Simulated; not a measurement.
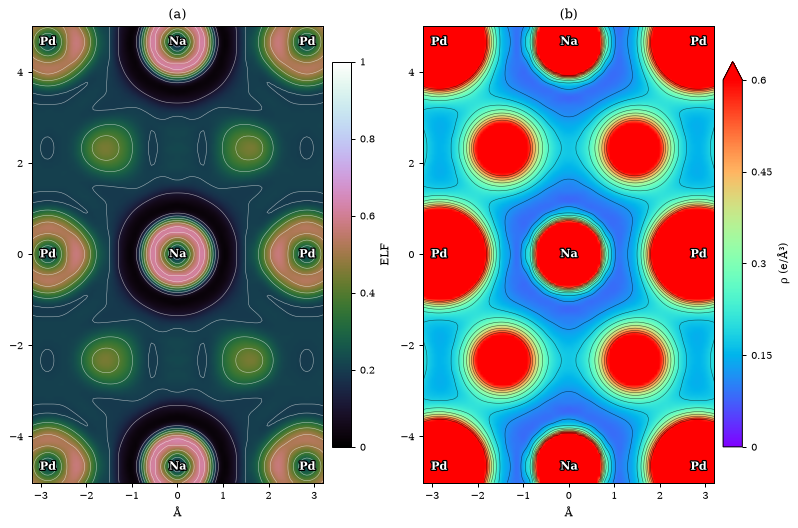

The picture shows: NaPd3. (a) ELF; (b) valence charge density (pseudo) on the (100) plane of the conventional cell.

Space group P6₃/mmc; a structure generated by program, which may or may not match a known phase.

Computed with an electronic-structure code, DFT PBE, scalar-relativistic, plane waves, PAW.

In a PAW calculation such maps are meaningful between the atoms, not at the nuclei.

```xyz
8
Lattice="5.6952 0.0000 0.0000 -2.8476 4.9322 0.0000 0.0000 0.0000 4.6628" Properties=species:S:1:pos:R:3 pbc="T T T"
Na    2.8476    1.6440    1.1657
Na    0.0000    3.2881    3.4971
Pd    1.3924    0.8039    3.4971
Pd    4.3028    0.8039    3.4971
Pd    2.8476    3.3243    3.4971
Pd    1.4551    4.1283    1.1657
Pd   -1.4552    4.1283    1.1657
Pd    0.0000    1.6078    1.1657
```

**Read the bonding off the picture.**

The plane passes through Na and Pd nuclei. Atoms just off the plane (Pd, 0.8 Å away) can leave unmarked features too. Na–Pd (2.85 Å): the density is about 0.15 e/Å³ at the midpoint; the ELF is about 0.15 at the midpoint (no shared electron pair shows on this line). Between the atoms the lowest density in this plane is 0.08 e/Å³. The features right at Na and Pd lie inside the PAW spheres, where the map follows smoothed inner orbitals and isn't to be read closely.

**Which way does charge flow, and how much by Bader's partition?**

Electrons move from Na towards Pd. Bader charges: Na +0.76 and Pd −0.25 e.

The PBE single point behind this (8 atoms in its input) needed 56 s of wall time on 4 threads of Intel Xeon Platinum 8259CL (Skylake/Cascade Lake), with a peak memory of 1.5 GiB. Command: `dft run input.yaml --threads 4 --pin off --max-ram 8192MiB --backend cpu --events-out ev --progress --plain --runs-dir out`. The host was shared with other jobs. The program was a development build.
